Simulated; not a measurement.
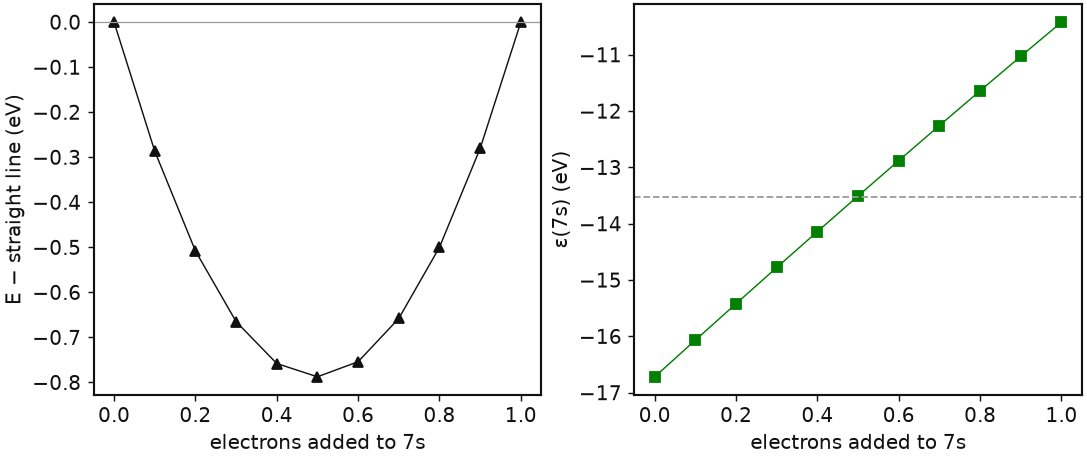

Method: Dirac Kohn-Sham, BLYP, spin-unpolarised, spherical densities, point nucleus; computed with the in-house radial solver. The occupation of the 7s shell is varied from Cm²⁺ ([Rn] 5f7 7s1 (5f5/2: 6, 5f7/2: 1)) to Cm⁺ ([Rn] 5f7 7s2 (5f5/2: 6, 5f7/2: 1)), with spherical fractional occupations. The plot shows the total energy less the straight line between the end points, and the eigenvalue of 7s (the dashed line is minus the energy to take the whole electron out).

> What does the shape say about the method?

The curve is convex (below the straight line), with the largest deviation among the points computed, −0.79 eV, at 0.5. The end points differ by 13.5 eV, the energy to take the electron out. The eigenvalue, which is the slope of the energy (Janak's theorem), moves from −16.7 eV at 0 to −10.4 eV at 1; for a straight line it would stay constant, and a parabola would sag by an eighth of this change, scaled to a whole electron, 0.79 eV. Convexity is the delocalisation error: fractional charges are too low in energy.

Timing: 11 timed runs behind this took 0.18 to 0.22 s of wall time each (median 0.19 s), on one thread (processor not recorded).
